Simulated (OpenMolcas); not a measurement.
# CH5AlN− (SMILES C=[N][AlH3-]): levels of theory compared

We compute a comparison of 3 runs (B3LYP/6-31G, B3LYP/6-31G*) of CH5AlN−. 

The calculation is run with OpenMolcas 26.06.

### Step 1. The system as given

CH5AlN− has 8 atoms, charge -1, and is taken as a singlet. SMILES: `C=[N][AlH3-]`. Geometry: a GFN2-xTB relaxation, a rough one for these elements and not checked as a minimum.

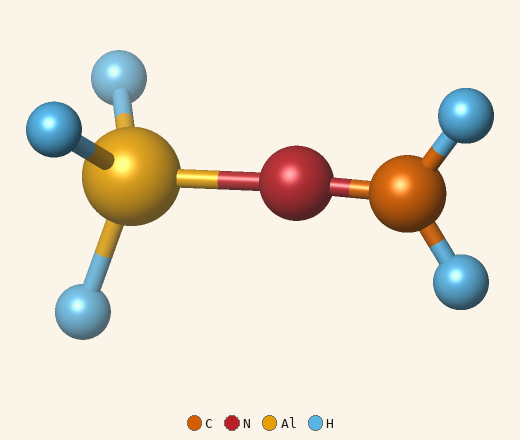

The structure, seen from a chosen angle (carbon orange, nitrogen red, aluminium amber, hydrogen blue).

### Step 2. Energy and gradient at B3LYP/6-31G (run 1)

mol.xyz

```xyz
8

C     -0.801790     0.941220    -1.205740
N     -0.209220     0.303130    -0.333330
Al     0.624430    -0.733290     0.935160
H     -1.404700     0.478220    -2.018860
H     -0.795360     2.052650    -1.271550
H      0.009940    -0.330160     2.376980
H      0.368550    -2.304300     0.642130
H      2.208160    -0.407470     0.875200
```

test.input

```
&GATEWAY
  BasLib=$CurrDir
  Coord=mol.xyz
  Basis=6-31G
  Group=NoSym

&SEWARD
  GridInput
  Grid=UltraFine
  End of Grid

&SCF
  Charge=-1
  KSDFT=B3LYP
  Thresholds=1e-10 1e-07 1e-07 1e-05
  PrOrbitals=1 1

&ALASKA
```

The basis set 6-31G is read from a file made from the Basis Set Exchange's data (not shown).

Run with:

```
$ export MOLCAS_MEM=1860
$ pymolcas test.input > test.log
```

Standard output:

```text
--- Start Module: gateway ---
[...]
--- Stop Module: gateway /rc=_RC_ALL_IS_WELL_ ---
[...]
      Basis functions           41
[...]
--- Start Module: scf ---
[...]
       Convergence after  19 Iterations
[...]
::    Total KS-DFT energy                            -338.2602579428
[...]
      Total spin, S                                     0.0000000000
[...]
      Total electronic charge=   32.000000
      Total            charge=   -1.000000
[...]
      Dipole Moment (debye):
      Origin of the operator (angstrom)=    0.0808   -0.0821    0.1155
                   X= -1.9141E+00               Y=  2.2683E+00               Z= -2.8749E+00           Total=  4.1321E+00
      Center of Charge (angstrom)
[...]
--- Stop Module: scf /rc=_RC_ALL_IS_WELL_ ---
[...]
--- Start Module: alaska ---
[...]
 *              Molecular gradients               *
 **************************************************
  Irreducible representation: a
 ------------------------------------------------------------------------------------------
                              X                       Y                       Z
 ------------------------------------------------------------------------------------------
  C1                1.11688190494608E-02   -1.20034295897549E-02    1.67671770845086E-02
  N2               -9.30364026243913E-03    4.76488416051257E-03   -1.40330463062099E-02
  AL3              -1.02331010721368E-03    2.77419687993063E-03   -1.32386559158615E-03
  H4                3.50611408403689E-03    1.68554956370359E-04    4.92552931315848E-03
  H5                1.49592536533286E-03   -4.79413074016577E-03    2.47030835905265E-03
  H6                3.34801654560002E-03   -1.32140921432178E-03   -8.04280027994331E-03
  H7               -2.68623289966963E-04    1.11835045751860E-02   -9.00504902102639E-04
  H8               -8.92330138481423E-03   -7.72171027787372E-04    1.37202323124225E-04
[...]
--- Stop Module: alaska /rc=_RC_ALL_IS_WELL_ ---
[...]
```

It took 15 s on 1 thread of Arm Neoverse V2, shared host; peak memory 0.38 GiB.

### Step 3. Energy and gradient at B3LYP/6-31G(d) (spherical functions) (run 2)

geom.xyz

```xyz
8

C     -0.801790     0.941220    -1.205740
N     -0.209220     0.303130    -0.333330
Al     0.624430    -0.733290     0.935160
H     -1.404700     0.478220    -2.018860
H     -0.795360     2.052650    -1.271550
H      0.009940    -0.330160     2.376980
H      0.368550    -2.304300     0.642130
H      2.208160    -0.407470     0.875200
```

run.input

```
* CH5AlN Kohn-Sham DFT

&GATEWAY
 BasLib = $CurrDir
 Coord = geom.xyz
 Basis = 6-31Gs
 Group = NoSym

&SEWARD
 GridInput
 Grid=UltraFine
 End of Grid

&SCF
 Charge = -1
 KSDFT = B3LYP
 Thresholds = 1e-10 1e-07 1e-07 1e-05
 PrOrbitals = 1 1

&ALASKA
```

The basis set 6-31G* is read from a file made from the Basis Set Exchange's data (not shown).

Run with:

```
$ export MOLCAS_MEM=1860
$ pymolcas run.input > run.log
```

Standard output:

```text
--- Start Module: gateway ---
[...]
--- Stop Module: gateway /rc=_RC_ALL_IS_WELL_ ---
[...]
      Basis functions           56
[...]
--- Start Module: scf ---
[...]
       Convergence after  17 Iterations
[...]
::    Total KS-DFT energy                            -338.3061130178
[...]
      Total spin, S                                     0.0000000000
[...]
      Total electronic charge=   32.000000
      Total            charge=   -1.000000
[...]
      Dipole Moment (debye):
      Origin of the operator (angstrom)=    0.0808   -0.0821    0.1155
                   X= -1.9755E+00               Y=  2.3454E+00               Z= -2.9744E+00           Total=  4.2721E+00
      Center of Charge (angstrom)
[...]
--- Stop Module: scf /rc=_RC_ALL_IS_WELL_ ---
[...]
--- Start Module: alaska ---
[...]
 *              Molecular gradients               *
 **************************************************
  Irreducible representation: a
 ------------------------------------------------------------------------------------------
                              X                       Y                       Z
 ------------------------------------------------------------------------------------------
  C1                2.92626469227741E-03   -2.77126437510766E-03    4.53037271416790E-03
  N2               -4.14357034022172E-03   -5.28221234763482E-04   -6.41943857525940E-03
  AL3              -2.11576849223682E-04    1.84840114903917E-03   -2.12262191729096E-04
  H4                3.92061988793402E-03    1.01222419730829E-03    5.45491743299675E-03
  H5                1.18776656457667E-03   -5.85352160850627E-03    2.11705197302883E-03
  H6                2.47874679019688E-03   -9.01070210707955E-04   -5.00092713308220E-03
  H7               -4.10899480257576E-04    7.69679667526368E-03   -9.14678803580982E-04
  H8               -5.74735126527415E-03   -5.03344592440669E-04    4.44964583476037E-04
[...]
--- Stop Module: alaska /rc=_RC_ALL_IS_WELL_ ---
[...]
```

Wall time 18 s (1 thread of Arm Neoverse V2, shared host); peak memory 0.39 GiB.

### Step 4. Energy and forces at B3LYP/6-31G(d) (Cartesian functions) (run 3)

coord.xyz

```xyz
8

C     -0.801790     0.941220    -1.205740
N     -0.209220     0.303130    -0.333330
Al     0.624430    -0.733290     0.935160
H     -1.404700     0.478220    -2.018860
H     -0.795360     2.052650    -1.271550
H      0.009940    -0.330160     2.376980
H      0.368550    -2.304300     0.642130
H      2.208160    -0.407470     0.875200
```

job.inp

```
&gateway
baslib=$CurrDir
coord=coord.xyz
basis=6-31Gs
group=NoSym
&seward
gridinput
Grid=UltraFine
End of Grid
&scf
charge=-1
ksdft=B3LYP
thresholds=1e-10 1e-07 1e-07 1e-05
prorbitals=1 1
&alaska
```

The basis set 6-31G* is read from a file made from the Basis Set Exchange's data (not shown).

Run with:

```
$ export MOLCAS_MEM=1860
$ pymolcas job.inp > job.log
```

Standard output:

```text
--- Start Module: gateway ---
[...]
--- Stop Module: gateway /rc=_RC_ALL_IS_WELL_ ---
[...]
      Basis functions           59
[...]
--- Start Module: scf ---
[...]
       Convergence after  17 Iterations
[...]
::    Total KS-DFT energy                            -338.3094469927
[...]
      Total spin, S                                     0.0000000000
[...]
      Total electronic charge=   32.000000
      Total            charge=   -1.000000
[...]
      Dipole Moment (debye):
      Origin of the operator (angstrom)=    0.0808   -0.0821    0.1155
                   X= -1.9745E+00               Y=  2.3435E+00               Z= -2.9728E+00           Total=  4.2694E+00
      Center of Charge (angstrom)
[...]
--- Stop Module: scf /rc=_RC_ALL_IS_WELL_ ---
[...]
--- Start Module: alaska ---
[...]
 *              Molecular gradients               *
 **************************************************
  Irreducible representation: a
 ------------------------------------------------------------------------------------------
                              X                       Y                       Z
 ------------------------------------------------------------------------------------------
  C1                2.75573786427685E-03   -2.57607378695113E-03    4.27457156028943E-03
  N2               -4.00806011400778E-03   -6.98088681260423E-04   -6.21425020687250E-03
  AL3              -2.11003439742896E-04    1.85897504380872E-03   -2.13905868132969E-04
  H4                3.92241846320673E-03    1.01957050202872E-03    5.45721590600357E-03
  H5                1.18324320124509E-03   -5.85059609055039E-03    2.11078673726439E-03
  H6                2.44788444661559E-03   -8.81512169082943E-04   -4.92769122531067E-03
  H7               -4.23368974513949E-04    7.61537183908656E-03   -9.28878598286442E-04
  H8               -5.66685144705437E-03   -4.87646657115370E-04    4.42151695062787E-04
[...]
--- Stop Module: alaska /rc=_RC_ALL_IS_WELL_ ---
[...]
```

Run time: 20 s. Hardware: 1 thread of Arm Neoverse V2, shared host; peak memory 0.39 GiB.

### Step 5. Overview of the runs

```csv
run,level,Cartesian functions,energy (Eh),HOMO energy (eV),LUMO energy (eV),HOMO–LUMO gap (eV),wall time
1,B3LYP/6-31G,no,-338.260258,-0.19,4.71,4.90,15 s
2,B3LYP/6-31G* (spherical functions),no,-338.306113,-0.29,4.69,4.98,18 s
3,B3LYP/6-31G* (Cartesian functions),yes,-338.309447,-0.29,4.69,4.98,20 s
```

### Step 6. Outcome

| quantity | value |
| --- | --- |
| run 3: total energy | -338.30945 Eh |
| run 3: HOMO energy | -0.29 eV |
| run 3: LUMO energy | 4.69 eV |
| run 3: HOMO–LUMO gap (to an unbound level, set by the basis) | 4.98 eV |
| run 3: largest force on an atom | 0.395 eV/Å |

**Reading.** The HOMO–LUMO gap runs from 4.90 eV (B3LYP/6-31G) to 4.98 eV (B3LYP/6-31G*). The empty levels of an anion lie above zero and hang on the basis. All runs together took 53 s, the longest 20 s.
